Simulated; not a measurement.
**Pd10Au3Si11: single-point calculation (part 1 of 2)**

The run: single-point calculation of Pd10Au3Si11 (disordered cell, 24 atoms in the cell). Method and program: DFT PBE, scalar-relativistic, plane waves, PAW, no spin polarisation.

It belongs to a series of runs on one base structure; here: last frame at 2470 K on a finer mesh. Figures and captions count atoms from 1; the log counts them from 0 in places.

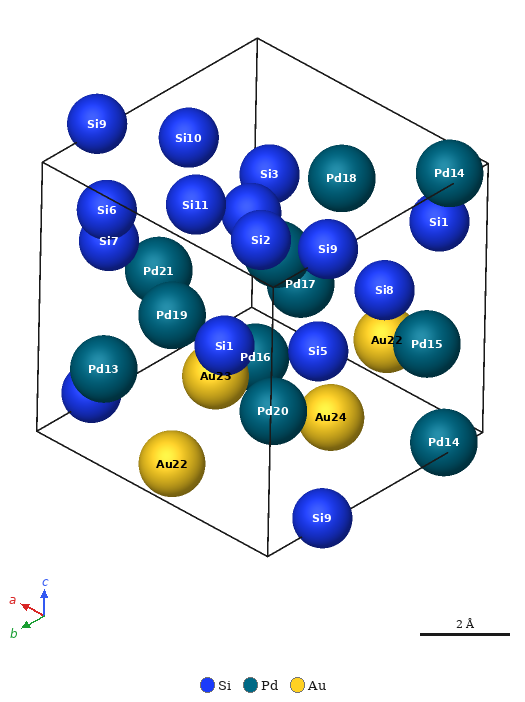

Figure 1. The structure as given in the input (spheres-only view of the cell of the calculation, seen at an oblique angle; atoms are numbered from 1 in the order of the input).

### Input
```yaml
crystal:
  lattice:
    - [7.236199, 0.000263, -0.087442]
    - [0.000263, 7.075833, 0.066426]
    - [-0.087442, 0.066426, 7.521992]
  atoms:
    - { symbol: Si, position: [0.2325214312, 0.9681533646, 0.6612518312] }
    - { symbol: Si, position: [0.2798094295, 0.7547830984, 0.9335854444] }
    - { symbol: Si, position: [0.8497588256, 0.0941561573, 0.606932546] }
    - { symbol: Si, position: [0.6701939005, 0.3738884118, 0.6762535948] }
    - { symbol: Si, position: [0.2830206126, 0.4707209897, 0.3869655567] }
    - { symbol: Si, position: [0.7656520851, 0.9498334295, 0.9086948807] }
    - { symbol: Si, position: [0.9217180671, 0.7648944096, 0.6350452947] }
    - { symbol: Si, position: [0.0927299045, 0.3735436802, 0.6581572097] }
    - { symbol: Si, position: [0.997305484, 0.7489926039, 0.0280501525] }
    - { symbol: Si, position: [0.8783900926, 0.4469589382, 0.8927892287] }
    - { symbol: Si, position: [0.6394918465, 0.6689832307, 0.8577549026] }
    - { symbol: Pd, position: [0.4013086326, 0.5424496506, 0.7264991924] }
    - { symbol: Pd, position: [0.8114553064, 0.8975875998, 0.272010397] }
    - { symbol: Pd, position: [0.0765436405, 0.0968775765, 0.9720788944] }
    - { symbol: Pd, position: [0.0673672684, 0.1968851136, 0.3886026912] }
    - { symbol: Pd, position: [0.7285710778, 0.2752678053, 0.0671744808] }
    - { symbol: Pd, position: [0.5725914916, 0.2415469827, 0.396584584] }
    - { symbol: Pd, position: [0.5009165698, 0.1370839226, 0.7741350627] }
    - { symbol: Pd, position: [0.5988130855, 0.8152521217, 0.5325475015] }
    - { symbol: Pd, position: [0.1757716741, 0.7941880053, 0.3632758666] }
    - { symbol: Pd, position: [0.9124400624, 0.537316641, 0.4248533173] }
    - { symbol: Au, position: [0.4412745619, 0.9743125791, 0.1279333861] }
    - { symbol: Au, position: [0.6138321582, 0.5882176801, 0.1951920617] }
    - { symbol: Au, position: [0.35195165, 0.328596346, 0.0436154241] }
basis:
  ecutwfc: 420
kpoints:
  mp_grid: { grid: [3, 3, 3] }
hamiltonian:
  xc: pbe
scf:
  occupations: { method: fermi_dirac, width: 0.2128 }
output:
  forces: true
  stress: true
  eigenvalues: true
  populations: true
  write_density: true
  write_potential: true
  elf: true
  volumetric_format: npy
```

Run as:
```bash
dft run input.yaml --threads 2 --pin off --max-ram 5120MiB --backend cpu --events-out ev --progress --plain --runs-dir out
```

### Log
```
band count auto-derived: 176 (N_el = 281.0; filled up to band 141; 169 by the electrons, moments and atoms)
Engine: dft, aarch64-unknown-linux-gnu
Pseudopotentials: kind: paw
Pseudopotential: Si, paw, valence charge 4, recommended cutoff 420 eV (normal), Si.paw
Pseudopotential: Pd, paw, valence charge 18, recommended cutoff 420 eV (normal), Pd.paw
Pseudopotential: Au, paw, valence charge 19, recommended cutoff 420 eV (normal), Au.paw
Functional definition: PBE
  parameter kappa = 0.804
  parameter beta = 0.06672455060314922
  exchange = pbe_x(kappa = kappa, mu = beta*pi^2/3)
  correlation = pbe_c(beta = beta)
Crystal: 24 atoms, lattice volume = 385.056 Å³
Basis set: ecut = 420 eV, 7513 PW (Γ), exchange–correlation on 100×96×108 points (8 copies of the dense FFT grid, shifted against one another)
Bands: 176, of which v1, the nominal top of the filled ones, is band 141 counted from 1 (140 counted from 0)
Symmetry: 1 space group operations
Space group: P1 (ITA 1), of the structure as read, at distance tolerance 7.3e-5 Å
k-points: 14 of 27 (time reversal used)
Non-local potential: Si, projectors of the file, l = 0: 2, l = 1: 2, l = 2: 2
Non-local potential: Pd, projectors of the file, l = 0: 2, l = 1: 2, l = 2: 2, l = 3: 1
Non-local potential: Au, projectors of the file, l = 0: 3, l = 1: 2, l = 2: 2, l = 3: 1
PAW form: soft (Blöchl's): semilocal exchange-correlation on the pseudo side does not see the compensation charge
PAW one-centre angular grid: Si, 110 points (default); XC on 64 Gauss nodes
PAW one-centre angular grid: Pd, 590 points (default); XC on 64 Gauss nodes
PAW one-centre angular grid: Au, 590 points (default); XC on 64 Gauss nodes
Initial density: superposition of atomic densities (neutral atoms: chi_scale 0, normalization atom), corrected by the library's trained network
Initial wavefunctions: pseudopotential atomic-orbital guess
Functional: x = pbe(κ = 0.804, μ = 0.2195149727645171), c = pbe(β = 0.06672455060314922)
SCF iter   1: F=—  HF=-116170.120828 eV  |F-HF|=—  |Δ(HF+E_count)|=         —  Δρ=4.73e-3  dr2=1.19e-1  ethr=1.77e-3  ⟨swp⟩=5.5  Hψ=9630  notcnv=0  defer=11
preconditioner: auto → Kerker (q_TF=auto, 2.589 Å⁻¹)  [metal: Δε(μ)=0.030 eV  Ē_g=7.932 eV  σ=0.213 eV  W_gap=0.04  n_scr=104 (ndim 8)  ℏωp=25.2 eV  f_vac=0.001  D(μ)=10.39/eV (n_scr^D=80)]
SCF iter   2: F=—  HF=-116170.117172 eV  |F-HF|=—  |Δ(HF+E_count)|=   3.66e-3  Δρ=2.62e-3  dr2=4.69e-2  ethr=4.24e-5  ⟨swp⟩=1.0  Hψ=2842  notcnv=0  defer=11
SCF iter   3: F=—  HF=-116170.112717 eV  |F-HF|=—  |Δ(HF+E_count)|=   4.46e-3  Δρ=6.54e-4  dr2=4.75e-3  ethr=1.67e-5  ⟨swp⟩=2.0  Hψ=3307  notcnv=0  defer=11
SCF iter   4: F=—  HF=-116170.112217 eV  |F-HF|=—  |Δ(HF+E_count)|=   5.00e-4  Δρ=2.18e-4  dr2=6.71e-4  ethr=1.69e-6  ⟨swp⟩=1.0  Hψ=2435  notcnv=0  defer=11
SCF iter   5: F=—  HF=-116170.112136 eV  |F-HF|=—  |Δ(HF+E_count)|=   8.04e-5  Δρ=1.02e-4  dr2=1.26e-4  ethr=2.39e-7  ⟨swp⟩=1.1  Hψ=2436  notcnv=0  defer=11
SCF iter   6: F=—  HF=-116170.112134 eV  |F-HF|=—  |Δ(HF+E_count)|=   2.55e-6  Δρ=2.45e-5  dr2=7.72e-6  ethr=4.49e-8  ⟨swp⟩=1.7  Hψ=2825  notcnv=0  defer=11
SCF iter   7: F=—  HF=-116170.111540 eV  |F-HF|=—  |Δ(HF+E_count)|=   5.93e-4  Δρ=9.12e-6  dr2=7.92e-7  ethr=2.75e-9  ⟨swp⟩=2.0  Hψ=3669  notcnv=0  defer=11
SCF iter   8: F=-116170.111540 eV  HF=-116170.111540 eV  |F-HF|=5.25e-8  |Δ(HF+E_count)|=   7.58e-8  Δρ=3.50e-6  dr2=8.32e-8  ethr=3.56e-11  ⟨swp⟩=13.3  Hψ=18262  notcnv=0
SCF 1 converged in 8 iterations: F = -116170.111540 eV  dr2 = 8.32e-8
  greatest PAW one-centre occupation: 1.000 electrons in one spin orbital (limit 2), on the Au atom at site 21 (counted from 0), in its partial waves of l = 0
```

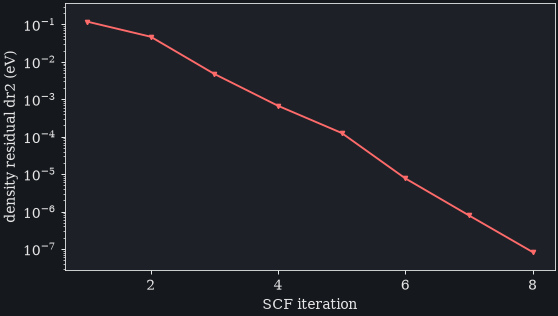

Figure 2. Convergence of the self-consistent field: density residual dr2 against the SCF iteration. The residual falls at every step.

```
SCF converged after 8 iterations
Free energy (F): -116170.111540 eV
Harris-Foulkes:  -116170.111540 eV  (|F-HF|=5.25e-8)
Internal energy: -116168.552293 eV  (E = F + TS)
E sigma→0 (E₀):  -116169.331917 eV
Entropy (-TS):   -1.559247 eV (-64.969 meV/atom)
Fermi energy:    14.595535 eV
--- Per-component energies (eV) ---
  E_band       = -3007.879541
  E_kinetic    = 7424.888513
  E_local      = -36254.127649  (includes V_loc(G=0)·N_el)
  E_nonlocal   = 2673.027758
  E_hartree    = 15515.872989
  E_xc         = -2990.990181
  E_vxc        = -3473.502282  (∫ρ·V_xc dr)
  E_paw        = -72263.143148  (= ΣΔE_a)
  E_vpaw       = -4409.909636  (= ΣTr[D̂ρ^β])
  E_aug_tail   = 0.006369  (compensation charges beyond the density's cutoff)
  E_ewald      = -30274.086946
  E_smearing   = -1.559247  (= −TS)
  E_closure    = -0.000000  (closes the sum)
  Σ components = -116170.111540   (vs F -116170.111540, Δ=0.00e0)
--- Forces (eV/Å), atoms counted from 1 ---
  atom   1  Si    -0.35652440    -0.41545766    -0.78010693
  atom   2  Si     1.32819227     0.49850940    -0.22105892
  atom   3  Si    -0.51050433    -0.16957659    -0.96886390
  atom   4  Si     0.72209436     0.98286314    -2.12765012
  atom   5  Si     0.34601214     0.07466438    -0.23622994
  atom   6  Si    -0.10620226     2.42471084     0.86403519
  atom   7  Si     0.71631900     0.23060788    -0.22432823
  atom   8  Si     0.32489755    -0.01681960     0.70363822
  atom   9  Si    -1.03387736    -0.73687851     1.84742648
  atom  10  Si     3.75295491     1.38804570    -0.43755340
  atom  11  Si     0.54334508     0.56122048     0.76826016
  atom  12  Pd    -2.99567502    -0.89871849    -1.71245942
  atom  13  Pd     1.06604853     1.19093868    -1.15435162
  atom  14  Pd    -0.70760648    -0.36377864    -0.34458937
  atom  15  Pd     0.62578759    -0.99538808    -0.59367010
  atom  16  Pd    -0.20933566    -3.47237799     1.50939436
  atom  17  Pd    -0.18606880    -0.02519772     0.58005483
  atom  18  Pd    -0.75943544    -1.67379012     0.00875821
  atom  19  Pd    -1.04321109     0.10642146     0.61537128
  atom  20  Pd     0.89444513     0.32975527    -0.06140493
  atom  21  Pd    -0.79515811    -0.47280892    -0.42960940
  atom  22  Au     0.26793610    -1.12511263     0.88385010
  atom  23  Au    -1.32631163     0.87343893     0.43586431
  atom  24  Au    -0.55824767     1.70488635     1.07507181
  max |Σ_I F_I| component: 1.58e-4 eV/Å
--- Stress (GPa, compression-positive) ---
        8.233778       2.193161      -0.704732
        2.193161       7.343670      -0.384045
       -0.704731      -0.384045       1.162936
  P = ⅓ Tr σ = 5.5801 GPa (55.801 kbar)
--- Band table (eV; the first three rows and the last of 14) ---
  k-point 0: bands = ["-91.1339", "-91.0362", "-90.7816", "-70.9984", "-70.4900", "-70.2038", "-70.1350", "-70.1259", "-69.9285", "-69.8549", "-69.8018", "-69.7774", "-69.7316", "-42.6876", "-42.5464", "-42.5342", "-42.4987", "-42.4906", "-42.4151", "-42.2593", "-42.2298", "-42.2030", "-36.9461", "-36.8139", "-36.5008", "-36.4579", "-36.1879", "-36.1706", "-36.1073", "-36.0604", "-36.0149", "-35.9827", "-35.9287", "-35.8706", "-35.8576", "-35.7816", "-35.7078", "-35.6936", "-35.6816", "-35.6747",
      "-35.6735", "-35.6569", "-35.6065", "-35.5716", "-35.5694", "-35.5480", "-35.5229", "-35.5020", "-35.4316", "-35.4088", "-35.3963", "-35.3790", "1.6902", "3.8014", "4.1085", "4.5838", "5.3652", "5.4835", "5.6885", "6.5020", "7.0277", "7.2199", "7.6130", "8.0442", "8.3136", "8.4660", "8.6154", "8.7786", "8.8982", "9.0048", "9.1297", "9.1918", "9.2125", "9.3007", "9.3391", "9.3761", "9.4696", "9.5711", "9.6729", "9.7512",
      "9.7905", "9.7965", "9.8789", "9.9127", "10.0501", "10.1679", "10.2398", "10.2685", "10.3805", "10.4656", "10.5193", "10.5964", "10.6534", "10.6804", "10.7309", "10.8025", "10.8171", "10.9182", "11.0208", "11.0660", "11.1115", "11.1619", "11.2694", "11.2989", "11.3730", "11.3950", "11.4557", "11.5468", "11.5872", "11.7361", "11.7662", "11.8416", "11.8750", "11.9103", "12.0370", "12.1464", "12.1974", "12.2437", "12.2900", "12.3495",
      "12.4493", "12.4606", "12.4964", "12.5652", "12.6189", "12.6643", "12.7606", "12.8161", "12.9320", "12.9676", "13.0344", "13.1413", "13.3377", "13.3870", "13.6312", "13.6732", "13.8747", "14.2182", "14.2545", "14.4239", "14.5333", "14.7321", "14.9442", "15.0769", "15.1512", "15.4878", "15.6331", "16.0760", "16.3401", "16.7082", "16.9874", "17.0558", "17.4041", "17.7400", "17.9270", "18.1541", "18.2870", "18.4245", "18.8692", "18.9722",
      "19.1106", "19.2899", "19.4133", "19.5071", "19.8669", "19.9183", "20.0914", "20.3036", "20.4655", "20.6625", "20.8799", "21.0173", "21.2147", "21.4273", "21.6085", "21.7405"]
```

Timing: the PBE single point behind this (24 atoms in its input) took 1.7 min of wall time on 2 threads of Arm Neoverse V1, with a peak memory of 1.4 GiB. The host was shared, and the program was a development build.
